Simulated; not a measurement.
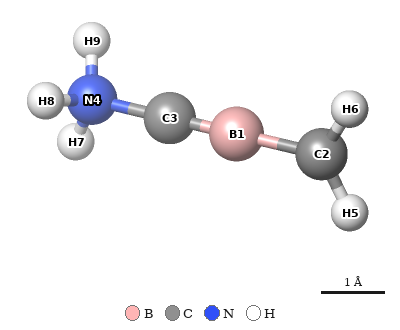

C$_{2}$H$_{5}$BN (charge +1), before the relaxation. Style: ball-and-stick. Shown at a tilt.



Theory: RKS PBE-D4/def2-SVP.

The input:
```yaml
crystal:
  periodic: [false, false, false]
  atoms:
    - {symbol: B, position_ang: [-0.174707, 0.644293, -0.401716]}
    - {symbol: C, position_ang: [-0.516162, 1.911812, -1.186388]}
    - {symbol: C, position_ang: [0.091737, -0.352713, 0.214124]}
    - {symbol: N, position_ang: [0.404966, -1.509979, 0.932872]}
    - {symbol: H, position_ang: [-0.590163, 1.845405, -2.241714]}
    - {symbol: H, position_ang: [-0.667184, 2.812100, -0.647618]}
    - {symbol: H, position_ang: [0.351837, -2.355423, 0.347527]}
    - {symbol: H, position_ang: [1.360024, -1.455580, 1.314401]}
    - {symbol: H, position_ang: [-0.233401, -1.639774, 1.730415]}
basis:
  gaussian: {orbitals: def2-SVP}
total_charge: 1
hamiltonian: {xc: pbe, dispersion: d4}
relax: {f_tol: 0.03, max_steps: 250}
```

Run as
```bash
dft run in.yaml --threads 2 --pin off --events-out ev --progress --plain --max-ram 4352MiB
```

Question: Predict the outcome.

Answer: After 6 accepted moves (10 points after the start) the energy has fallen by 1.049 eV. Largest force component: 12 eV/Å at the start, 0.015 eV/Å at the end. The line search rejected the trial steps at points 4, 5, 6, 9 of the run, counted from 0. The largest move after the best rigid fit is that of H5, 0.14 Å. Largest moves by element: H 0.14 Å, B 0.10 Å, N 0.06 Å, C 0.06 Å. Near-neighbour distances that change, for instance: B1–C3 1.202 → 1.353 Å, B1–C2 1.529 → 1.461 Å, C2–H5 1.060 → 1.106 Å, N4–H7 1.030 → 1.048 Å. Among the angles between lasting bonds that change: H5–C2–H6 123.3° → 114.8°, B1–C2–H5 118.3° → 122.6°, C3–N4–H7 112.1° → 115.3°.

Step by step:

```tsv
step	E − E(0), eV	largest force component, eV/Å	note
0	0.0000	12.0889	
1	-0.9896	2.0239	
2	-1.0431	0.3013	
3	-1.0433	0.2907	
4	-0.7180	3.0807	rejected
5	-0.9966	0.9446	rejected
6	-1.0396	0.4247	rejected
7	-1.0482	0.0831	
8	-1.0484	0.0833	
9	-1.0480	0.1372	rejected
10	-1.0490	0.0149
```

The structure at the end:

```xyz
9

B    -0.2088    0.7202   -0.4585
C    -0.5193    1.9396   -1.2011
C     0.0831   -0.4051    0.2338
N     0.4046   -1.5697    0.9559
H    -0.5606    1.9705   -2.3054
H    -0.7301    2.9034   -0.7020
H     0.3579   -2.4634    0.4095
H     1.3849   -1.5003    1.3172
H    -0.1847   -1.6950    1.8127
```

After the run, drawn alike:

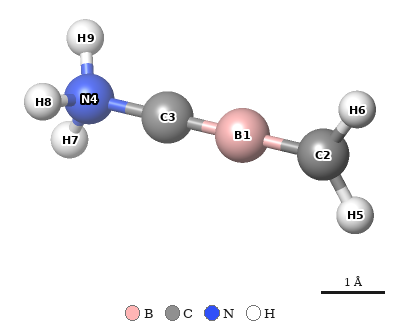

Timing: the run behind this (9 atoms in its input) took 14 s of wall time on 2 threads of Arm Neoverse V2. The host was shared, and the program was a development build.
